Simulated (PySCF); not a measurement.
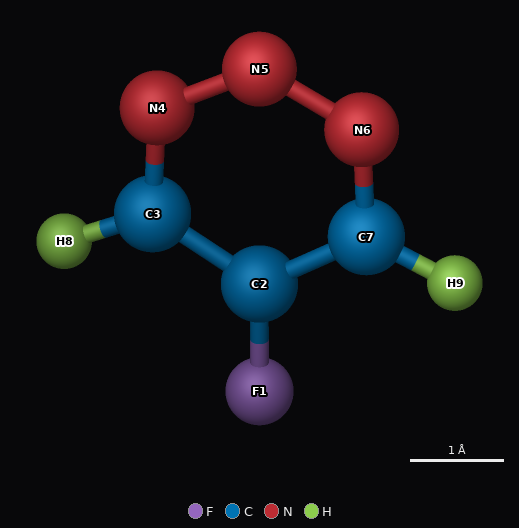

The structure as given in the input (ball-and-stick view, seen at a tilt; atoms are numbered from 1 in the order of the input). Bond lengths as drawn: C–C 1.39 Å, C–F 1.33 Å, C–H 1.08 Å, C–N 1.32 Å and N–N 1.29 Å.

NMR shielding calculation, with input and output: C$_{3}$H$_{2}$FN$_{3}$

- system: C$_{3}$H$_{2}$FN$_{3}$
- method: GIAO PBE0/def2-SVPD NMR shielding, non-relativistic, gas phase (PySCF 2.14.0)

The geometry comes from this level: GFN2-xTB. Figures and captions count atoms from 1; the log counts them from 0 in places.

## Input
```
{"job": {"kind": "nmr", "xc": "PBE0", "basis": "def2-SVPD", "pop": true}, "charge": 0, "multiplicity": 1}
F      0.313336     2.075390     0.569898
C      0.120853     0.795194     0.245708
C     -1.151128     0.239997     0.180885
N     -1.291433    -1.035791    -0.146920
N     -0.264566    -1.768858    -0.404726
N      0.940453    -1.316820    -0.360867
C      1.182036    -0.053401    -0.044405
H     -2.049583     0.803251     0.387420
H      2.213594     0.267031    -0.024933
```

The first line tells a small driver script what to run in PySCF; the rest is the geometry in Å.

Run on 1 CPU thread, shared host.

Launch command:
```bash
OMP_NUM_THREADS=1 python <driver script> task.json out
```

## What the program printed
```
coarse grid: 8776 points
cycle   1  E = -378.7663384219  dE =  1.410e+00  |g| = 4.807e-01  |ddm| = 5.991e+00
cycle   2  E = -378.7376548616  dE =  2.868e-02  |g| = 6.298e-01  |ddm| = 1.785e+00
cycle   3  E = -378.8097417696  dE = -7.209e-02  |g| = 1.106e-01  |ddm| = 1.215e+00
cycle   4  E = -378.8117871319  dE = -2.045e-03  |g| = 4.753e-02  |ddm| = 2.718e-01
cycle   5  E = -378.8123288807  dE = -5.417e-04  |g| = 1.186e-02  |ddm| = 1.358e-01
cycle   6  E = -378.8123565574  dE = -2.768e-05  |g| = 4.194e-03  |ddm| = 2.125e-02
cycle   7  E = -378.8123604052  dE = -3.848e-06  |g| = 8.749e-04  |ddm| = 8.154e-03
final grid: 88952 points
cycle   8  E = -378.8558347397  dE = -2.109e-05  |g| = 5.922e-03  |ddm| = 7.347e-02
cycle   9  E = -378.8558275023  dE =  7.237e-06  |g| = 8.574e-03  |ddm| = 3.597e-02
cycle  10  E = -378.8558424279  dE = -1.493e-05  |g| = 1.265e-03  |ddm| = 1.840e-02
cycle  11  E = -378.8558427879  dE = -3.600e-07  |g| = 4.159e-04  |ddm| = 2.675e-03
cycle  12  E = -378.8558428266  dE = -3.871e-08  |g| = 8.844e-05  |ddm| = 1.110e-03
cycle  13  E = -378.8558428281  dE = -1.546e-09  |g| = 1.645e-05  |ddm| = 2.250e-04
cycle  14  E = -378.8558428282  dE = -5.878e-11  |g| = 4.394e-06  |ddm| = 5.489e-05
```

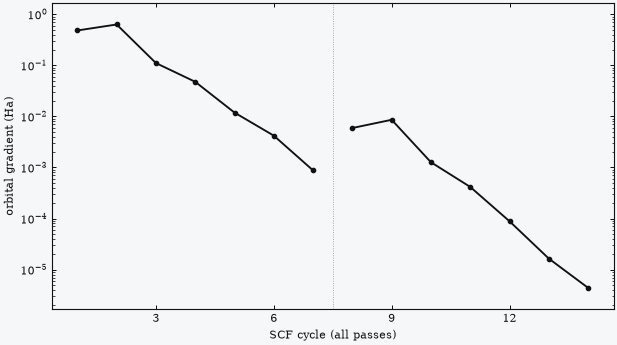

Convergence of the self-consistent field: orbital gradient against the SCF cycle. The dotted line marks the change from a coarse to the final integration grid. The first 7 cycles use a coarse grid, the final grid takes over at cycle 8, and the field converges after 14 cycles in all.

```
converged SCF energy = -378.8558428282

GIAO shielding tensors (ppm)
atom      isotropic    diamagn.    paramagn.     s11        s22        s33       span
  0 F      332.931     458.283    -125.352    292.179    303.040    403.575    111.396
  1 C       33.585     257.346    -223.761    -48.122     33.265    115.611    163.732
  2 C       60.331     268.292    -207.961    -46.948     65.931    162.009    208.957
  3 N     -147.172     279.387    -426.559   -499.182   -183.919    241.585    740.766
  4 N     -224.136     273.418    -497.553   -703.722   -195.922    227.238    930.960
  5 N     -147.217     279.447    -426.664   -499.360   -183.888    241.596    740.956
  6 C       60.319     268.267    -207.948    -46.988     65.948    161.996    208.984
  7 H       22.630      28.566      -5.937     18.714     20.149     29.026     10.312
  8 H       22.628      28.586      -5.958     18.711     20.147     29.025     10.314
```

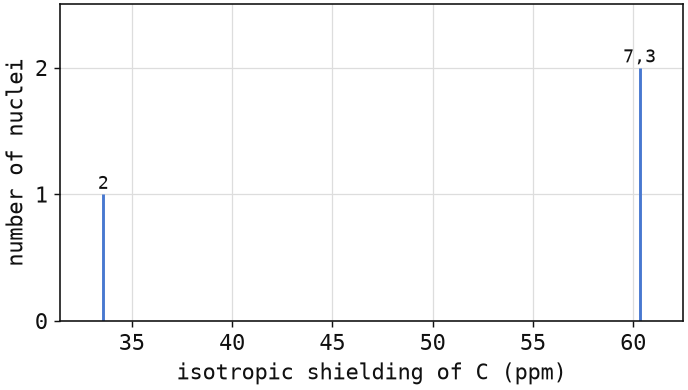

Isotropic shieldings of the carbon nuclei in this fixed geometry, labelled by atom number; shielding grows to the right, so chemical shift grows to the left. The least shielded is C2 (33.6 ppm), the most shielded C3 (60.3 ppm).

## Summary

| quantity | value |
| --- | --- |
| outcome | converged |
| total energy | −378.855843 hartree |
| HOMO | −7.49 eV |
| LUMO | −2.17 eV |
| dipole moment | 3.51 D |
| isotropic shielding, F | 332.9 ppm |
| isotropic shielding, C | 33.6 to 60.3 ppm |
| isotropic shielding, N | −224.1 to −147.2 ppm |
| isotropic shielding, H | 22.6 ppm |
| wall time | 14 s |
| peak memory | 0.68 GiB |

## Notes

Settings chosen away from the usual ones: PBE0/def2-SVPD.

Hardware: one thread of Arm Neoverse V1. The machine was shared with other jobs.
